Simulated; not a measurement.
# Breaking a chain at one bond: linear Si chain

Runs of a linear Si chain, by revPBE; each point is a run of its own. Both spins are treated alike. The vertical scale is logarithmic.

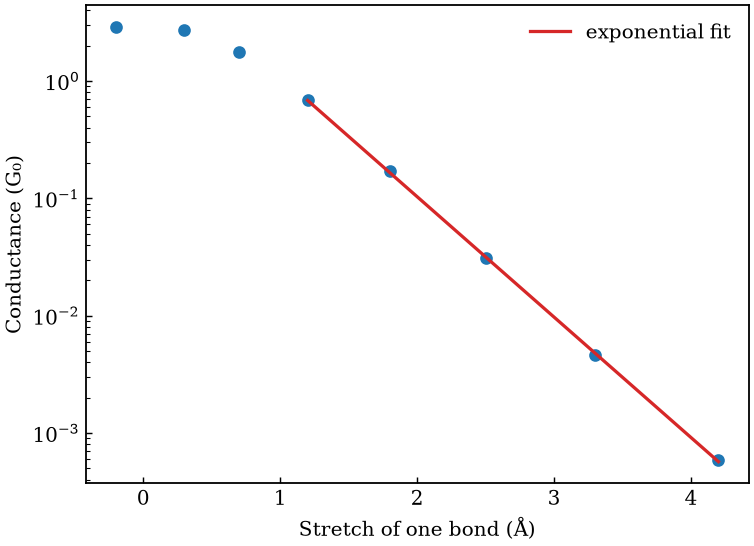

With the bond near its usual length the chain conducts 2.88 G₀; stretched by 4.2 Å it has 0.00058 G₀ left. Beyond 0.9 Å of stretch the conductance falls by a factor e for every 0.42 Å, which is a decay of β = 2.36 per Å.

Values given without a source come from calculations.

Measured cost of this study's runs, whether or not they are used above (SCF, transmission and DOS, revPBE, Si, 15 atoms, k-mesh 1×1×4, cutoff 420 eV): 8 runs, 31 to 35 s each, on 4 threads of Arm Neoverse V1, shared host.
